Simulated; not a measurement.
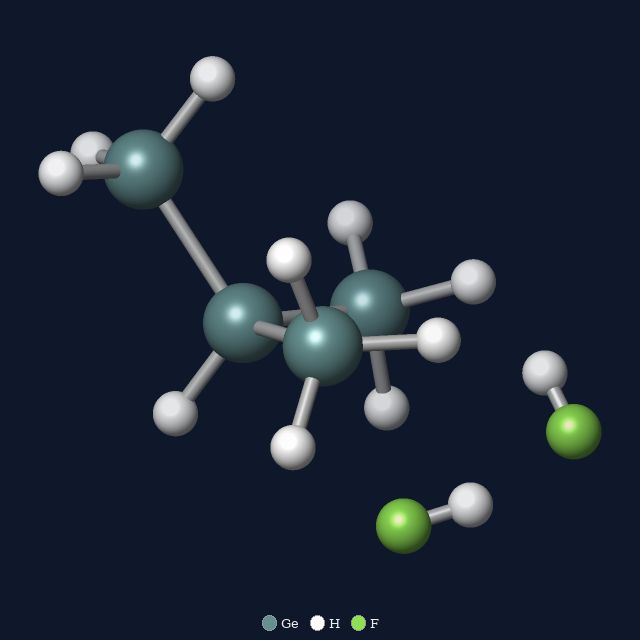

Starting geometry of the run.

Input file:

```yaml
crystal:
  periodic: [false, false, false]
  atoms:
    - {symbol: Ge, position_ang: [-0.734629, -0.164829, -0.778208]}
    - {symbol: Ge, position_ang: [-0.986254, 0.636508, 1.498859]}
    - {symbol: Ge, position_ang: [1.615612, -0.444774, -1.324448]}
    - {symbol: Ge, position_ang: [-1.910192, -2.279011, -0.961914]}
    - {symbol: H, position_ang: [-1.394022, 0.872356, -1.703797]}
    - {symbol: H, position_ang: [1.663850, 2.599544, 0.449837]}
    - {symbol: F, position_ang: [1.213615, 2.636737, -0.368000]}
    - {symbol: H, position_ang: [1.488729, 1.466005, 2.252870]}
    - {symbol: F, position_ang: [2.121563, 2.124526, 2.037305]}
    - {symbol: H, position_ang: [-2.068781, -0.108440, 2.297566]}
    - {symbol: H, position_ang: [0.334422, 0.345919, 2.284497]}
    - {symbol: H, position_ang: [-1.230063, 2.148635, 1.600344]}
    - {symbol: H, position_ang: [2.030251, 0.475922, -2.477024]}
    - {symbol: H, position_ang: [2.479490, -0.156059, -0.085967]}
    - {symbol: H, position_ang: [1.855529, -1.909326, -1.738515]}
    - {symbol: H, position_ang: [-1.793061, -2.840916, -2.388355]}
    - {symbol: H, position_ang: [-3.398639, -2.112468, -0.611400]}
    - {symbol: H, position_ang: [-1.287521, -3.290030, 0.016350]}
basis:
  gaussian: {orbitals: def2-SVP}
hamiltonian: {xc: pbe0, dispersion: d4}
neb:
  images: 5
  climbing: true
  max_iterations: 40
  initial_path: idpp
  final_atoms:
    - {symbol: Ge, position_ang: [-0.660553, 0.064005, -1.116779]}
    - {symbol: Ge, position_ang: [-1.293970, 1.244772, 0.901901]}
    - {symbol: Ge, position_ang: [1.716051, -0.415577, -1.265635]}
    - {symbol: Ge, position_ang: [-1.948681, -1.996616, -1.114142]}
    - {symbol: H, position_ang: [-1.130820, 0.937908, -2.296045]}
    - {symbol: H, position_ang: [1.371492, 2.363859, 1.053387]}
    - {symbol: F, position_ang: [-0.222243, 2.663781, 1.076855]}
    - {symbol: H, position_ang: [2.013558, 0.160828, 2.752831]}
    - {symbol: F, position_ang: [2.222974, 1.971753, 0.986572]}
    - {symbol: H, position_ang: [-1.067516, 0.465802, 2.206909]}
    - {symbol: H, position_ang: [1.782626, -0.366595, 3.229616]}
    - {symbol: H, position_ang: [-2.692142, 1.883995, 0.877810]}
    - {symbol: H, position_ang: [1.862742, -1.489381, -2.360369]}
    - {symbol: H, position_ang: [2.501008, 0.834699, -1.665375]}
    - {symbol: H, position_ang: [2.204488, -0.988148, 0.067773]}
    - {symbol: H, position_ang: [-1.749037, -2.727765, -2.449991]}
    - {symbol: H, position_ang: [-3.446255, -1.707971, -0.916807]}
    - {symbol: H, position_ang: [-1.463823, -2.899050, 0.031491]}
```

Command:

```sh
dft run in.yaml --threads 4 --pin off --events-out ev --progress --plain --max-ram 63488MiB --backend cuda --devices 0, --max-vram 37GiB
```

Result (its end):

```
mean field -231636.62267839 eV, -8512.4888744887 hartree, gradient 1.2e-6 eV, S^2 0.000000; 0 other end points of the search recorded, 0 dependent functions left out
the calculation of the forces begins
reference -231636.62271846 eV, -8512.4888759613 hartree; 79, 79 occupied and 137, 137 virtual orbitals, 2304 factors
these checks for a lower state are left out or cut short: stability, starts, cluster_reference, orbital_swaps, neighbouring_geometries, increment
2304 factors; integrals over basis functions are off by at most 1.4e-3 eV
mean field -231636.66236947 eV, -8512.4903331091 hartree, gradient 1.0e-6 eV, S^2 0.000000; 0 other end points of the search recorded, 0 dependent functions left out
the calculation of the forces begins
reference -231636.66240932 eV, -8512.4903345735 hartree; 79, 79 occupied and 137, 137 virtual orbitals, 2304 factors
these checks for a lower state are left out or cut short: stability, starts, cluster_reference, orbital_swaps, neighbouring_geometries, increment
2304 factors; integrals over basis functions are off by at most 1.3e-3 eV
mean field -231636.67708002 eV, -8512.4908737118 hartree, gradient 1.2e-6 eV, S^2 0.000000; 0 other end points of the search recorded, 0 dependent functions left out
the calculation of the forces begins
reference -231636.67711976 eV, -8512.4908751721 hartree; 79, 79 occupied and 137, 137 virtual orbitals, 2304 factors
these checks for a lower state are left out or cut short: stability, starts, cluster_reference, orbital_swaps, neighbouring_geometries, increment
2309 factors; integrals over basis functions are off by at most 1.1e-3 eV
mean field -231634.97875354 eV, -8512.4284613650 hartree, gradient 1.5e-6 eV, S^2 0.000000; 0 other end points of the search recorded, 0 dependent functions left out
the calculation of the forces begins
reference -231634.97879228 eV, -8512.4284627884 hartree; 79, 79 occupied and 137, 137 virtual orbitals, 2309 factors
NEB iter  23: max|band force component| = 3.411e-2 eV/Å  barrier→ = 1.4337 eV  barrier← = 1.6770 eV  CI = image 2  CI's point: of a kind that is not told: the force calls were inconclusive, a negative curvature could not be distinguished from the path's own, the only one lies far off the path, or fixed occupations may fill a level only in part  Δτ_max = 0.0000 Å  (996 SCF iters)
Total energy: -231635.38506077 eV, -8512.4433928800 hartree
Atom 0 at    -0.628834     0.022796    -0.962005 Å, force     0.002297     0.000694    -0.002576 eV/Å
Atom 1 at    -0.863458     0.802660     1.317392 Å, force     0.001169     0.001528    -0.011554 eV/Å
Atom 2 at     1.732320    -0.465256    -1.286150 Å, force    -0.000381    -0.002596    -0.000828 eV/Å
Atom 3 at    -2.012905    -1.934145    -1.342140 Å, force    -0.000851     0.000951     0.000007 eV/Å
Atom 4 at    -1.052304     1.190831    -1.871592 Å, force     0.001426    -0.000407    -0.001130 eV/Å
Atom 5 at     1.560454     2.126840     1.219171 Å, force    -0.036111     0.003725    -0.024325 eV/Å
Atom 6 at     0.510766     2.234124     0.625005 Å, force    -0.001391     0.008850     0.012085 eV/Å
Atom 7 at     1.234045     0.968939     2.287067 Å, force     0.025329     0.013900     0.001297 eV/Å
Atom 8 at     2.283491     1.756448     1.909880 Å, force     0.022010    -0.010789     0.014139 eV/Å
Atom 9 at    -1.351467    -0.384058     2.221349 Å, force     0.000569    -0.001854     0.000445 eV/Å
Atom 10 at     0.508864     0.500448     2.460853 Å, force    -0.012730    -0.012762     0.006151 eV/Å
Atom 11 at    -1.691892     2.011213     1.769545 Å, force    -0.001114    -0.002390    -0.000531 eV/Å
Atom 12 at     2.185939     0.081261    -2.650525 Å, force     0.001474    -0.000559     0.001646 eV/Å
Atom 13 at     2.553048     0.181978    -0.162138 Å, force     0.001378    -0.000359     0.002704 eV/Å
Atom 14 at     1.945858    -1.990632    -1.264465 Å, force    -0.000788    -0.000014     0.000093 eV/Å
Atom 15 at    -1.862065    -2.406926    -2.799897 Å, force    -0.001205    -0.001006     0.000901 eV/Å
Atom 16 at    -3.497759    -1.631154    -1.067913 Å, force    -0.000135     0.001613     0.000761 eV/Å
Atom 17 at    -1.554204    -3.065069    -0.403438 Å, force    -0.000947     0.001477     0.000716 eV/Å
Dipole moment:    -0.331797    -0.274623    -0.052923 e Å
```

The run behind this (18 atoms in its input) took 3.4 min on one NVIDIA H100 GPU, with 4 threads of AMD EPYC 7R13. The host and GPU were shared with other jobs. The program was a development build.
